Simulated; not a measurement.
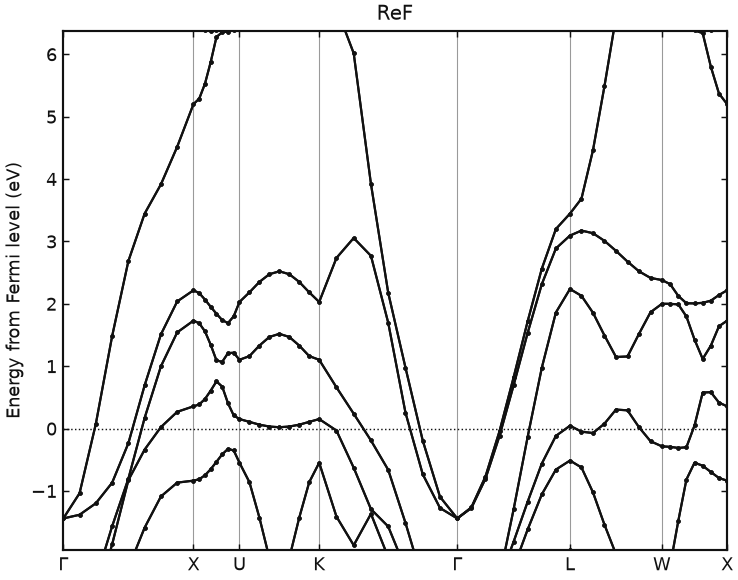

Band structure. Energies are counted from the Fermi level. The path runs straight from each named point to the next.

Question: Which Bravais lattice do the labels of the path belong to?

Answer: A face-centred cubic lattice: the path Γ–X–U–K–Γ–L–W–X runs through the special points of its Brillouin zone.

Calculation on ReF, space group Fm-3m (No. 225), 2 atoms in the cell.

Level of theory: DFT with PBEsol, PAW plane waves, spin-orbit coupling, 13×13×13 k mesh.

Question: Does this material conduct, going by its bands?

Answer: A metal: 8 spinor bands cross the Fermi level along this path (the two partners of a degenerate pair count as two).

The structure was built from a prototype or by substitution, so it need not be a known phase. Some starting moments didn't survive the run. The cell is at 107 GPa in this functional.

The run behind this (2 atoms in its input) took 43 s of wall time on 2 threads (processor not recorded). The program was a development build.
